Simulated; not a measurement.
## Molecular dynamics, with input and output: BNH2ClF (part 2 of 2)

The same run, continued: BNH2ClF; RKS PBE/def2-SVP. It belongs to a series of runs on one base structure; here: dynamics from the start.

Geometry of the input (Å):
```
B  -0.0750  0.0379  -0.0125
Cl -0.0057  -0.4332  1.7042
F  1.0571  0.4345  -0.6112
N  -1.2808  -0.0036  -0.7236
H  -2.1607  -0.2986  -0.3053
H  -1.3367  0.2630  -1.7065
```

### Output, continued
```
md step   119: t =    59.50 fs  T =   928.0 K  F+E_penalty+E_count = -17424.00561039 eV  E_kin = 0.479820 eV  conserved = -17423.52579080 eV  (28 SCF iters)
md step   120: t =    60.00 fs  T =   854.9 K  F+E_penalty+E_count = -17423.96740547 eV  E_kin = 0.442028 eV  conserved = -17423.52537787 eV  (28 SCF iters)
md step   121: t =    60.50 fs  T =   802.7 K  F+E_penalty+E_count = -17423.94011388 eV  E_kin = 0.415008 eV  conserved = -17423.52510600 eV  (28 SCF iters)
md step   122: t =    61.00 fs  T =   780.0 K  F+E_penalty+E_count = -17423.92829643 eV  E_kin = 0.403304 eV  conserved = -17423.52499207 eV  (28 SCF iters)
md step   123: t =    61.50 fs  T =   790.5 K  F+E_penalty+E_count = -17423.93382136 eV  E_kin = 0.408704 eV  conserved = -17423.52511722 eV  (28 SCF iters)
md step   124: t =    62.00 fs  T =   829.9 K  F+E_penalty+E_count = -17423.95467030 eV  E_kin = 0.429110 eV  conserved = -17423.52556013 eV  (27 SCF iters)
md step   125: t =    62.50 fs  T =   885.0 K  F+E_penalty+E_count = -17423.98388486 eV  E_kin = 0.457573 eV  conserved = -17423.52631234 eV  (28 SCF iters)
md step   126: t =    63.00 fs  T =   933.7 K  F+E_penalty+E_count = -17424.00994618 eV  E_kin = 0.482758 eV  conserved = -17423.52718803 eV  (28 SCF iters)
md step   127: t =    63.50 fs  T =   951.8 K  F+E_penalty+E_count = -17424.01991113 eV  E_kin = 0.492141 eV  conserved = -17423.52777002 eV  (28 SCF iters)
md step   128: t =    64.00 fs  T =   925.0 K  F+E_penalty+E_count = -17424.00582902 eV  E_kin = 0.478282 eV  conserved = -17423.52754660 eV  (28 SCF iters)
md step   129: t =    64.50 fs  T =   861.9 K  F+E_penalty+E_count = -17423.97199952 eV  E_kin = 0.445619 eV  conserved = -17423.52638008 eV  (28 SCF iters)
md step   130: t =    65.00 fs  T =   795.3 K  F+E_penalty+E_count = -17423.93618765 eV  E_kin = 0.411192 eV  conserved = -17423.52499581 eV  (28 SCF iters)
md step   131: t =    65.50 fs  T =   762.1 K  F+E_penalty+E_count = -17423.91862980 eV  E_kin = 0.394036 eV  conserved = -17423.52459425 eV  (28 SCF iters)
md step   132: t =    66.00 fs  T =   772.9 K  F+E_penalty+E_count = -17423.92516161 eV  E_kin = 0.399630 eV  conserved = -17423.52553164 eV  (28 SCF iters)
md step   133: t =    66.50 fs  T =   803.7 K  F+E_penalty+E_count = -17423.94237642 eV  E_kin = 0.415532 eV  conserved = -17423.52684472 eV  (28 SCF iters)
md step   134: t =    67.00 fs  T =   819.0 K  F+E_penalty+E_count = -17423.95089266 eV  E_kin = 0.423440 eV  conserved = -17423.52745276 eV  (27 SCF iters)
md step   135: t =    67.50 fs  T =   799.8 K  F+E_penalty+E_count = -17423.94077641 eV  E_kin = 0.413550 eV  conserved = -17423.52722655 eV  (27 SCF iters)
md step   136: t =    68.00 fs  T =   749.5 K  F+E_penalty+E_count = -17423.91422738 eV  E_kin = 0.387535 eV  conserved = -17423.52669201 eV  (28 SCF iters)
md step   137: t =    68.50 fs  T =   681.6 K  F+E_penalty+E_count = -17423.87866442 eV  E_kin = 0.352415 eV  conserved = -17423.52624937 eV  (28 SCF iters)
md step   138: t =    69.00 fs  T =   609.1 K  F+E_penalty+E_count = -17423.84083898 eV  E_kin = 0.314918 eV  conserved = -17423.52592100 eV  (28 SCF iters)
md step   139: t =    69.50 fs  T =   542.5 K  F+E_penalty+E_count = -17423.80605926 eV  E_kin = 0.280473 eV  conserved = -17423.52558633 eV  (28 SCF iters)
md step   140: t =    70.00 fs  T =   492.1 K  F+E_penalty+E_count = -17423.77964578 eV  E_kin = 0.254425 eV  conserved = -17423.52522117 eV  (29 SCF iters)
md step   141: t =    70.50 fs  T =   468.6 K  F+E_penalty+E_count = -17423.76720869 eV  E_kin = 0.242278 eV  conserved = -17423.52493093 eV  (29 SCF iters)
md step   142: t =    71.00 fs  T =   480.1 K  F+E_penalty+E_count = -17423.77307615 eV  E_kin = 0.248206 eV  conserved = -17423.52486994 eV  (28 SCF iters)
md step   143: t =    71.50 fs  T =   527.7 K  F+E_penalty+E_count = -17423.79797692 eV  E_kin = 0.272816 eV  conserved = -17423.52516072 eV  (28 SCF iters)
md step   144: t =    72.00 fs  T =   602.3 K  F+E_penalty+E_count = -17423.83723895 eV  E_kin = 0.311403 eV  conserved = -17423.52583596 eV  (30 SCF iters)
md step   145: t =    72.50 fs  T =   684.1 K  F+E_penalty+E_count = -17423.88047440 eV  E_kin = 0.353697 eV  conserved = -17423.52677768 eV  (30 SCF iters)
md step   146: t =    73.00 fs  T =   746.6 K  F+E_penalty+E_count = -17423.91369462 eV  E_kin = 0.386041 eV  conserved = -17423.52765378 eV  (29 SCF iters)
md step   147: t =    73.50 fs  T =   767.2 K  F+E_penalty+E_count = -17423.92464078 eV  E_kin = 0.396694 eV  conserved = -17423.52794664 eV  (27 SCF iters)
md step   148: t =    74.00 fs  T =   741.3 K  F+E_penalty+E_count = -17423.91051522 eV  E_kin = 0.383269 eV  conserved = -17423.52724666 eV  (28 SCF iters)
md step   149: t =    74.50 fs  T =   691.7 K  F+E_penalty+E_count = -17423.88341494 eV  E_kin = 0.357621 eV  conserved = -17423.52579431 eV  (28 SCF iters)
md step   150: t =    75.00 fs  T =   660.0 K  F+E_penalty+E_count = -17423.86587758 eV  E_kin = 0.341227 eV  conserved = -17423.52465082 eV  (29 SCF iters)
md step   151: t =    75.50 fs  T =   677.6 K  F+E_penalty+E_count = -17423.87513314 eV  E_kin = 0.350336 eV  conserved = -17423.52479678 eV  (28 SCF iters)
md step   152: t =    76.00 fs  T =   741.0 K  F+E_penalty+E_count = -17423.90915446 eV  E_kin = 0.383145 eV  conserved = -17423.52600905 eV  (27 SCF iters)
md step   153: t =    76.50 fs  T =   817.1 K  F+E_penalty+E_count = -17423.94965012 eV  E_kin = 0.422464 eV  conserved = -17423.52718583 eV  (28 SCF iters)
md step   154: t =    77.00 fs  T =   870.5 K  F+E_penalty+E_count = -17423.97770752 eV  E_kin = 0.450092 eV  conserved = -17423.52761514 eV  (26 SCF iters)
md step   155: t =    77.50 fs  T =   884.7 K  F+E_penalty+E_count = -17423.98481430 eV  E_kin = 0.457415 eV  conserved = -17423.52739939 eV  (27 SCF iters)
md step   156: t =    78.00 fs  T =   861.7 K  F+E_penalty+E_count = -17423.97246498 eV  E_kin = 0.445536 eV  conserved = -17423.52692868 eV  (27 SCF iters)
md step   157: t =    78.50 fs  T =   813.2 K  F+E_penalty+E_count = -17423.94689272 eV  E_kin = 0.420472 eV  conserved = -17423.52642111 eV  (27 SCF iters)
md step   158: t =    79.00 fs  T =   753.7 K  F+E_penalty+E_count = -17423.91560835 eV  E_kin = 0.389694 eV  conserved = -17423.52591444 eV  (27 SCF iters)
md step   159: t =    79.50 fs  T =   698.2 K  F+E_penalty+E_count = -17423.88641921 eV  E_kin = 0.360989 eV  conserved = -17423.52543025 eV  (29 SCF iters)
md step   160: t =    80.00 fs  T =   661.0 K  F+E_penalty+E_count = -17423.86683208 eV  E_kin = 0.341781 eV  conserved = -17423.52505143 eV  (28 SCF iters)
md step   161: t =    80.50 fs  T =   653.3 K  F+E_penalty+E_count = -17423.86268512 eV  E_kin = 0.337787 eV  conserved = -17423.52489789 eV  (29 SCF iters)
md step   162: t =    81.00 fs  T =   679.3 K  F+E_penalty+E_count = -17423.87629155 eV  E_kin = 0.351218 eV  conserved = -17423.52507384 eV  (28 SCF iters)
md step   163: t =    81.50 fs  T =   733.6 K  F+E_penalty+E_count = -17423.90489735 eV  E_kin = 0.379282 eV  conserved = -17423.52561577 eV  (27 SCF iters)
md step   164: t =    82.00 fs  T =   800.4 K  F+E_penalty+E_count = -17423.94029030 eV  E_kin = 0.413857 eV  conserved = -17423.52643308 eV  (28 SCF iters)
md step   165: t =    82.50 fs  T =   857.3 K  F+E_penalty+E_count = -17423.97047702 eV  E_kin = 0.443233 eV  conserved = -17423.52724435 eV  (27 SCF iters)
these checks for a lower state are left out or cut short: starts, cluster_reference, orbital_swaps, neighbouring_geometries, increment
785 factors; their error is unknown
mean field -17423.98423132 eV, -640.3196101003 hartree, gradient 2.4e-5 eV, S^2 0.000000; 0 other end points of the search recorded, 0 dependent functions left out
the calculation of the forces begins
reference -17423.98425837 eV, -640.3196110942 hartree; 20, 20 occupied and 50, 50 virtual orbitals, 785 factors
785 factors; their error is unknown
mean field -17423.98423132 eV, -640.3196101003 hartree, gradient 2.4e-5 eV, S^2 0.000000; 1 other end points of the search recorded, 0 dependent functions left out
the calculation of the forces begins
reference -17423.98425837 eV, -640.3196110942 hartree; 20, 20 occupied and 50, 50 virtual orbitals, 785 factors
md step   166: t =    83.00 fs  T =   883.2 K  F+E_penalty+E_count = -17423.98423132 eV  E_kin = 0.456637 eV  conserved = -17423.52759449 eV  (26 SCF iters)
```

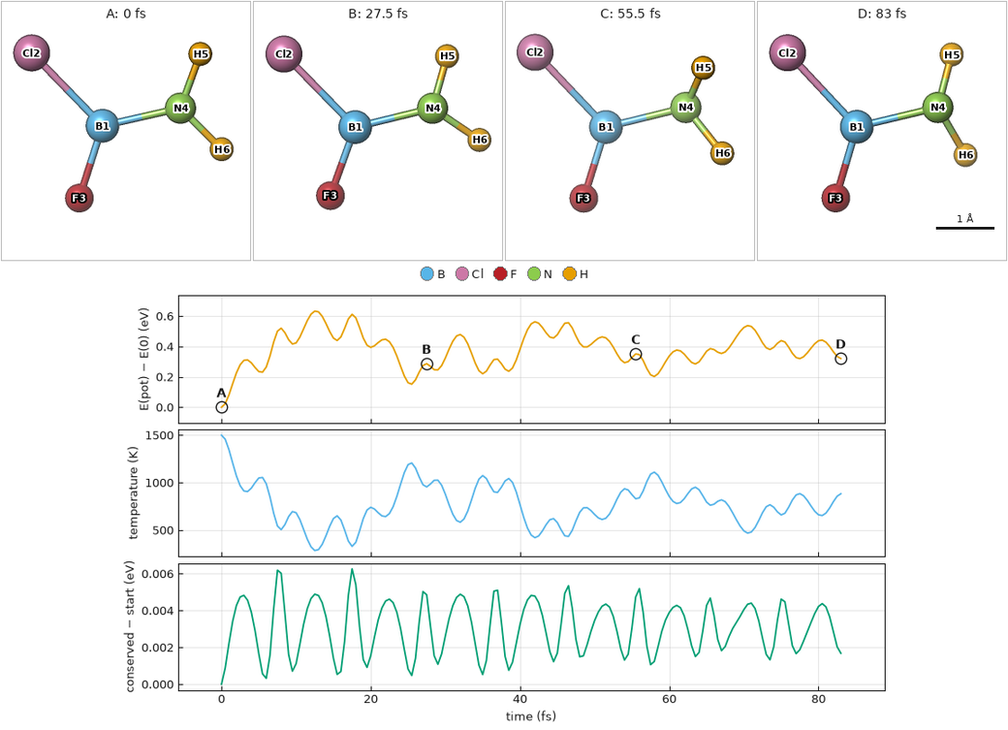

Figure 1. Frames of the molecular dynamics (ball-and-stick, seen at an oblique angle) above the curves, on which the letters mark them. The trajectory kept here has 167 frames over 83 fs. The temperature starts at 1500 K, ranges from 285 to 1500 K and averages 737 K over the second half. The potential energy ends 0.321 eV above its first value. The conserved quantity stays within 0.0063 eV. After an unweighted best fit of the last frame on the first, the root-mean-square displacement is 0.15 Å, and N4 has moved furthest (0.26 Å).

```
Total energy: -17423.98425837 eV, -640.3196110942 hartree
Atom 0 at    -0.056561     0.081921     0.009228 Å, force    -2.075177    -0.608335    -0.157114 eV/Å
Atom 1 at    -0.005292    -0.438441     1.703649 Å, force     0.161057     0.124617     0.162534 eV/Å
Atom 2 at     1.051381     0.416329    -0.623689 Å, force     0.643997     0.403796    -0.188484 eV/Å
Atom 3 at    -1.322891     0.043099    -0.713773 Å, force     3.349838     0.651354    -1.238963 eV/Å
Atom 4 at    -1.989624    -0.628602    -0.382700 Å, force    -0.778131    -0.496140    -0.043232 eV/Å
Atom 5 at    -1.025765     0.000018    -1.745202 Å, force    -1.301584    -0.075292     1.465259 eV/Å
Dipole moment:    -0.274396    -0.183333    -0.305985 e Å
```

### Trajectory as extended XYZ (Å, eV, eV/Å), 15 of the 167 frames kept, from step=0 to step=166
```
6
Properties=species:S:1:pos:R:3:forces:R:3 step=0 time_fs=0.0 energy=-17424.30483 temperature=1500.0
B    -0.0750    0.0379   -0.0125   -0.0087  -0.0046   0.0096
Cl   -0.0057   -0.4332    1.7042    0.0028   0.0055  -0.0178
F     1.0571    0.4345   -0.6112    0.0052  -0.0007   0.0066
N    -1.2808   -0.0036   -0.7236    0.0013  -0.0003   0.0026
H    -2.1607   -0.2986   -0.3053    0.0016   0.0002   0.0006
H    -1.3367    0.2630   -1.7065   -0.0021  -0.0001  -0.0016
6
Properties=species:S:1:pos:R:3:forces:R:3 step=12 time_fs=6.0 energy=-17424.03992 temperature=988.2
B    -0.0422    0.0000   -0.0213   -1.9654   0.3727  -0.4142
Cl   -0.0042   -0.4314    1.7053    0.1191  -0.0528  -0.1207
F     1.0812    0.4428   -0.6050   -0.3750  -0.2522  -0.0145
N    -1.3449    0.0460   -0.7119    2.3111  -0.2791  -1.0322
H    -2.1535   -0.5079   -0.4873   -0.4493  -0.3514   1.0693
H    -1.3112   -0.0306   -1.7507    0.3596   0.5628   0.5123
6
Properties=species:S:1:pos:R:3:forces:R:3 step=24 time_fs=12.0 energy=-17423.69200 temperature=323.7
B    -0.0621   -0.0244   -0.0400   -0.4984   1.1434   0.1745
Cl   -0.0018   -0.4301    1.7051    0.0784  -0.1045  -0.3925
F     1.0976    0.4461   -0.5985   -1.3086  -0.6687   0.2407
N    -1.3718    0.0838   -0.7129    0.0395  -3.5733   0.3626
H    -2.0838   -0.7527   -0.4316    1.9173   2.5687  -0.2858
H    -1.1879   -0.1562   -1.7054   -0.2283   0.6344  -0.0994
6
Properties=species:S:1:pos:R:3:forces:R:3 step=36 time_fs=18.0 energy=-17423.71581 temperature=371.2
B    -0.0979   -0.0122   -0.0539    1.4048   1.5832   0.7782
Cl    0.0013   -0.4298    1.7011   -0.1236  -0.1199  -0.5395
F     1.0911    0.4378   -0.5882   -1.4537  -0.6567   0.1605
N    -1.3635    0.0703   -0.7159    3.9329   2.0885  -1.0569
H    -1.8536   -0.6305   -0.3004   -3.0121  -2.8734   1.2007
H    -1.1353   -0.0747   -1.6997   -0.7483  -0.0216  -0.5430
6
Properties=species:S:1:pos:R:3:forces:R:3 step=47 time_fs=23.5 energy=-17423.96759 temperature=855.3
B    -0.0976    0.0380   -0.0457    1.0807   0.2229   1.0038
Cl    0.0032   -0.4305    1.6932   -0.2091  -0.0139  -0.2424
F     1.0641    0.4207   -0.5767    0.0958   0.1551  -0.4039
N    -1.3115    0.0520   -0.7201   -1.7761  -2.2665   0.2250
H    -1.9737   -0.6656   -0.1980    1.1049   1.9381  -1.7677
H    -1.2986    0.0230   -1.7718   -0.2962  -0.0356   1.1852
6
Properties=species:S:1:pos:R:3:forces:R:3 step=59 time_fs=29.5 energy=-17424.03068 temperature=973.0
B    -0.0741    0.0986   -0.0076   -1.6633  -1.1672   0.6044
Cl    0.0035   -0.4314    1.6826   -0.1449   0.0367   0.4274
F     1.0384    0.4053   -0.5721    2.2097   1.0082  -1.1987
N    -1.2675    0.0037   -0.7248   -2.0870  -0.8253   0.8856
H    -2.1324   -0.4355   -0.3482    0.8823   0.3646   0.5435
H    -1.5293    0.1349   -1.6797    0.8033   0.5830  -1.2623
6
Properties=species:S:1:pos:R:3:forces:R:3 step=71 time_fs=35.5 energy=-17424.06728 temperature=1043.0
B    -0.0900    0.1278    0.0437   -0.5743  -0.9200  -1.7272
Cl    0.0023   -0.4321    1.6765   -0.0763  -0.0969   1.2630
F     1.0461    0.4061   -0.5861    0.5703   0.6391  -0.1761
N    -1.2664   -0.0503   -0.7329    0.8672   1.2405  -1.2825
H    -2.1377   -0.2144   -0.3130   -1.6423  -0.5386   1.2109
H    -1.4722    0.3613   -1.6713    0.8555  -0.3241   0.7119
6
Properties=species:S:1:pos:R:3:forces:R:3 step=83 time_fs=41.5 energy=-17423.75599 temperature=447.8
B    -0.1215    0.1255    0.0480    1.5621  -1.0339  -1.6888
Cl    0.0003   -0.4336    1.6818   -0.0192   0.0078   1.1212
F     1.0649    0.4187   -0.6039   -1.1835   0.1922   0.6768
N    -1.2785   -0.0906   -0.7478   -1.7196   1.5114   1.9110
H    -2.2018   -0.0102   -0.1147    2.2446  -0.1462  -2.2522
H    -1.1869    0.5556   -1.5616   -0.8843  -0.5314   0.2319
6
Properties=species:S:1:pos:R:3:forces:R:3 step=95 time_fs=47.5 energy=-17423.83596 temperature=597.9
B    -0.1083    0.0896    0.0023    1.5711  -1.1459   0.3881
Cl   -0.0018   -0.4348    1.6973    0.0224   0.2240   0.1166
F     1.0647    0.4352   -0.6110   -1.0461  -0.0151   0.3963
N    -1.2928   -0.0973   -0.7403    2.0836   0.4146  -0.5458
H    -2.1009    0.1569   -0.2534   -2.1924   0.1105   1.2232
H    -1.1497    0.5999   -1.4500   -0.4387   0.4118  -1.5784
6
Properties=species:S:1:pos:R:3:forces:R:3 step=107 time_fs=53.5 energy=-17423.99217 temperature=899.0
B    -0.0532    0.0207   -0.0347   -1.3413  -0.2788   1.0617
Cl   -0.0037   -0.4342    1.7144    0.1141   0.0837  -0.5177
F     1.0484    0.4518   -0.6118    0.6745   0.0286  -0.3948
N    -1.2920   -0.0705   -0.7403   -0.4695   2.3342  -1.3676
H    -2.1896    0.2131   -0.2916    0.7306  -0.8429   0.2544
H    -1.2905    0.5752   -1.6001    0.2916  -1.3249   0.9639
6
Properties=species:S:1:pos:R:3:forces:R:3 step=119 time_fs=59.5 energy=-17424.00561 temperature=928.0
B    -0.0343   -0.0560   -0.0422   -1.8797   1.0509   0.0256
Cl   -0.0046   -0.4328    1.7268    0.0740  -0.1020  -0.6975
F     1.0413    0.4682   -0.6180    0.6867  -0.4328  -0.1641
N    -1.2868   -0.0045   -0.7572   -1.1463  -0.4530   2.8948
H    -2.2220    0.0255   -0.1850    2.2529  -0.3262  -1.5100
H    -1.3690    0.3123   -1.7092    0.0124   0.2631  -0.5488
6
Properties=species:S:1:pos:R:3:forces:R:3 step=130 time_fs=65.0 energy=-17423.93619 temperature=795.3
B    -0.0634   -0.0983   -0.0462    0.7802   2.2521  -0.3209
Cl   -0.0048   -0.4323    1.7322   -0.0456  -0.1951  -0.8253
F     1.0445    0.4760   -0.6261   -0.4701  -1.1718   0.5177
N    -1.2784    0.0488   -0.7478    2.5263  -0.0756  -1.5023
H    -2.0537   -0.2030   -0.2433   -3.0261  -0.9374   1.3730
H    -1.3957    0.0876   -1.7765    0.2353   0.1279   0.7578
6
Properties=species:S:1:pos:R:3:forces:R:3 step=142 time_fs=71.0 energy=-17423.77308 temperature=480.1
B    -0.0730   -0.0795   -0.0543    1.9222   1.7798   0.8968
Cl   -0.0053   -0.4335    1.7303   -0.0173  -0.1449  -0.9143
F     1.0416    0.4655   -0.6269   -0.3316  -0.9202   0.4225
N    -1.2661    0.0904   -0.7324   -4.0253  -3.2939  -0.7962
H    -2.0868   -0.5237   -0.2981    1.8681   1.7850  -0.7881
H    -1.3562   -0.1322   -1.7669    0.5840   0.7942   1.1793
6
Properties=species:S:1:pos:R:3:forces:R:3 step=154 time_fs=77.0 energy=-17423.97771 temperature=870.5
B    -0.0384   -0.0049   -0.0386   -2.0554   0.3365   1.1385
Cl   -0.0060   -0.4360    1.7197    0.1462   0.0113  -0.6084
F     1.0355    0.4397   -0.6214    1.4473   0.2357  -0.5531
N    -1.3046    0.0799   -0.7247    1.0995  -0.6023   1.5126
H    -1.9676   -0.6048   -0.3900   -0.7374  -0.1372   0.5136
H    -1.1737   -0.1302   -1.6827    0.0997   0.1560  -2.0031
6
Properties=species:S:1:pos:R:3:forces:R:3 step=166 time_fs=83.0 energy=-17423.98423 temperature=883.2
B    -0.0566    0.0819    0.0092   -2.0752  -0.6083  -0.1571
Cl   -0.0053   -0.4384    1.7036    0.1611   0.1246   0.1625
F     1.0514    0.4163   -0.6237    0.6440   0.4038  -0.1885
N    -1.3229    0.0431   -0.7138    3.3498   0.6514  -1.2390
H    -1.9896   -0.6286   -0.3827   -0.7781  -0.4961  -0.0432
H    -1.0258    0.0000   -1.7452   -1.3016  -0.0753   1.4653
```

The PBE/def2-SVP dynamics run behind this (6 atoms in its input) took 3.4 min on one thread of Arm Neoverse V2, with a peak memory of 0.12 GiB. Command: `dft run input.yaml --threads 1 --pin off --max-ram 2048MiB --backend cpu --events-out ev --progress --plain --runs-dir out`. The host was shared with other jobs. The program was a development build.
